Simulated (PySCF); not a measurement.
# Excited-state calculation, with input and output: C3H5O3 (charge +1)

C3H5O3, charge +1, SMILES [OH+]=C1OCCO1, computed with TDDFT CAM-B3LYP/def2-SVPD, vertical, gas phase, core orbitals frozen in the response (PySCF 2.14.0).

The geometry comes from this level: PBE0-D3(BJ)/def2-SVP.

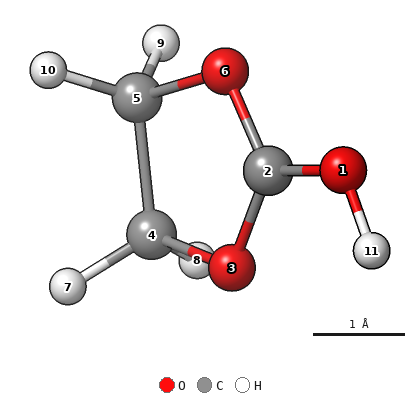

Figure 1. The structure as given in the input (ball-and-stick view, seen at a tilt; atoms are numbered from 1 in the order of the input). Bond lengths as drawn: C–C 1.54 Å, C–H 1.10 Å, C–O 1.27 to 1.46 Å and H–O 0.98 Å.

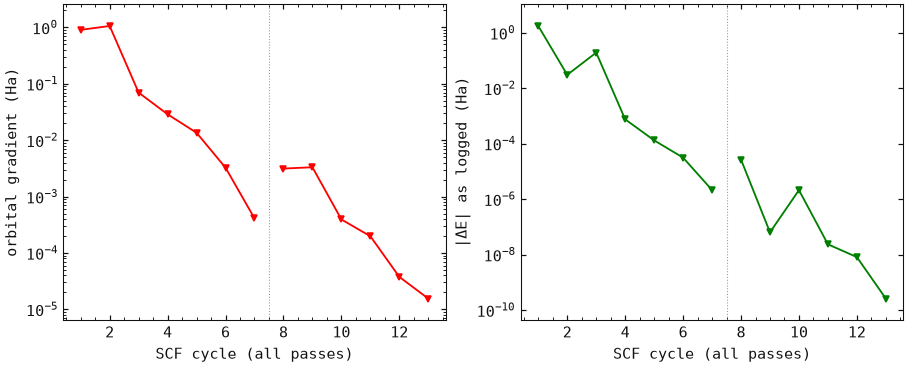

Figure 2. Convergence of the self-consistent field: orbital gradient and size of the energy change against the SCF cycle. The dotted line marks the change from a coarse to the final integration grid. The first 7 cycles use a coarse grid, the final grid takes over at cycle 8, and the field converges after 13 cycles in all.

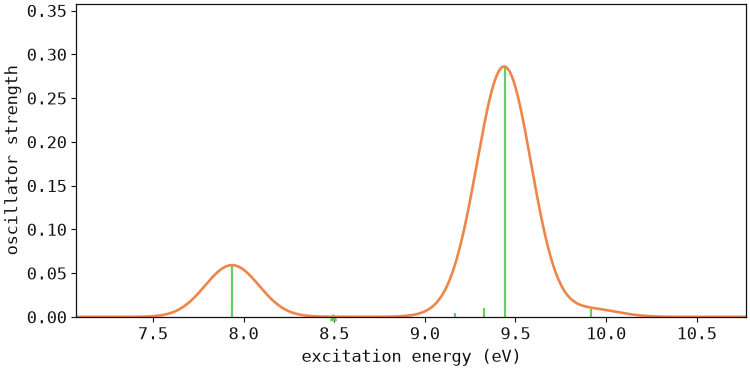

Figure 3. Computed excitations as sticks (degenerate states added up, dark ones marked on the axis), with a Gaussian envelope of 0.35 eV full width at half maximum, scaled to the tallest. Of the 6 states the lowest lies at 7.94 eV (f = 0.061); the strongest line is at 9.44 eV, or 131 nm (f = 0.286).

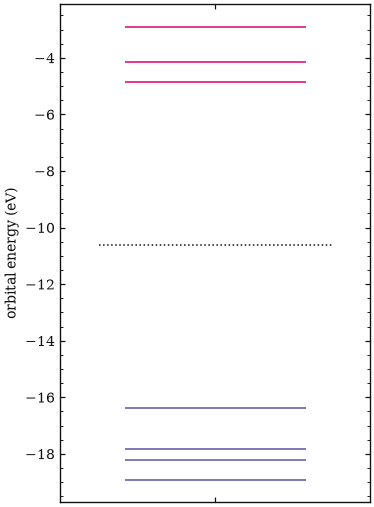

Figure 4. Orbital energies near the frontier; the dotted line parts filled from empty levels, and levels within 0.02 eV of each other stand side by side. Highest filled −16.38 eV, lowest empty −4.86 eV, 11.52 eV apart.

These pictures come from the run below.

Input
```
{"job": {"kind": "uv", "xc": "CAM-B3LYP", "basis": "def2-SVPD", "nstates": 6, "ntriplets": 0}, "charge": 1, "multiplicity": 1}
O      2.660753    -0.067857     0.391409
C      1.416162    -0.055541     0.147252
O      0.608433    -0.955783     0.570918
C     -0.722480    -0.667183     0.047936
C     -0.524543     0.703986    -0.616357
O      0.917336     0.887258    -0.549997
H     -1.417202    -0.665087     0.896282
H     -0.976831    -1.476685    -0.648464
H     -0.813747     0.741407    -1.673424
H     -0.980986     1.540243    -0.070935
H      2.940873    -0.839997     0.916771
```

The first line tells a small driver script what to run in PySCF; the rest is the geometry in Å.

Launched with:
```bash
OMP_NUM_THREADS=1 python <driver script> task.json out
```

What the program printed
```
coarse grid: 9616 points
cycle   1  E = -342.1211210949  dE =  1.752e+00  |g| = 9.033e-01  |ddm| = 4.990e+00
cycle   2  E = -342.0907992946  dE =  3.032e-02  |g| = 1.059e+00  |ddm| = 3.038e+00
cycle   3  E = -342.2823091852  dE = -1.915e-01  |g| = 6.978e-02  |ddm| = 1.711e+00
cycle   4  E = -342.2830615700  dE = -7.524e-04  |g| = 2.879e-02  |ddm| = 1.108e-01
cycle   5  E = -342.2831930874  dE = -1.315e-04  |g| = 1.353e-02  |ddm| = 4.542e-02
cycle   6  E = -342.2832242697  dE = -3.118e-05  |g| = 3.252e-03  |ddm| = 1.779e-02
cycle   7  E = -342.2832263848  dE = -2.115e-06  |g| = 4.116e-04  |ddm| = 4.574e-03
final grid: 94112 points
cycle   8  E = -342.3596856665  dE = -2.645e-05  |g| = 3.139e-03  |ddm| = 5.710e-02
cycle   9  E = -342.3596857298  dE = -6.337e-08  |g| = 3.313e-03  |ddm| = 9.750e-03
cycle  10  E = -342.3596878399  dE = -2.110e-06  |g| = 3.935e-04  |ddm| = 4.503e-03
cycle  11  E = -342.3596878633  dE = -2.339e-08  |g| = 1.982e-04  |ddm| = 6.436e-04
cycle  12  E = -342.3596878713  dE = -8.060e-09  |g| = 3.770e-05  |ddm| = 2.567e-04
cycle  13  E = -342.3596878716  dE = -2.576e-10  |g| = 1.554e-05  |ddm| = 4.959e-05
converged SCF energy = -342.3596878716

Static polarisability (au): isotropic 39.983, principal 30.615 39.452 49.883

Singlet excitations
state   eV       nm        f      main configurations
  1   7.9368    156.2   0.06084   H->L 0.97
  2   8.4935    146.0   0.00016   H->L+1 0.82, H->L+3 0.13
  3   9.1663    135.3   0.00389   H-3->L 0.78, H-2->L 0.18
  4   9.3292    132.9   0.01004   H-2->L 0.78, H-3->L 0.16
  5   9.4410    131.3   0.28613   H-1->L 0.90
  6   9.9157    125.0   0.00920   H-1->L+1 0.86
```

Key numbers

| quantity | value |
| --- | --- |
| outcome | converged |
| total energy | −342.359688 hartree |
| HOMO | −16.38 eV |
| LUMO | −4.86 eV |
| mean polarisability | 39.98 a.u. |
| lowest excitation | 7.94 eV |
| hardware | 1 CPU thread, shared host |
| wall time | 14 s |
| peak memory | 0.78 GiB |

Hardware used: one thread of Arm Neoverse V2. The machine was shared with other jobs.
